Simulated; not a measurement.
```sh
dft run in.yaml --threads 2 --pin off --events-out ev --progress --plain --max-ram 4352MiB
```

```yaml
crystal:
  periodic: [false, false, false]
  atoms:
    - {symbol: Si, position_ang: [-1.014643, 0.536784, -0.661148]}
    - {symbol: C, position_ang: [0.265508, 0.464188, 0.455445]}
    - {symbol: Zn, position_ang: [1.341523, -1.090340, 0.696841]}
    - {symbol: H, position_ang: [-1.367948, -0.619690, -1.517266]}
    - {symbol: H, position_ang: [-1.891988, 1.708993, -0.903596]}
    - {symbol: H, position_ang: [0.467426, 1.352849, 1.050995]}
    - {symbol: H, position_ang: [2.200121, -2.352794, 0.878730]}
basis:
  gaussian: {orbitals: def2-TZVPP}
hamiltonian: {xc: pbe, dispersion: d4}
```

Describe the molecule in this file.

Formula CH₄SiZn. SMILES: `[SiH2]=[CH][ZnH]`. Among its groups: Si–H bond. The point group is Cs. All atoms lie on one plane. Coordination: 1 Si trigonal planar; 1 C trigonal planar; 1 Zn linear.

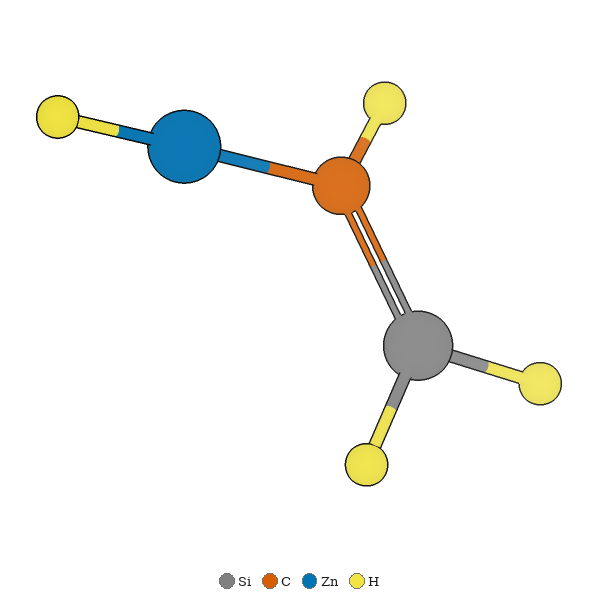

Run time: the PBE-D4/def2-TZVPP run behind this (7 atoms in its input) needed 1.6 s (wall time) on 2 threads of Intel Xeon Platinum 8488C. The host was shared, and the program was a development build.
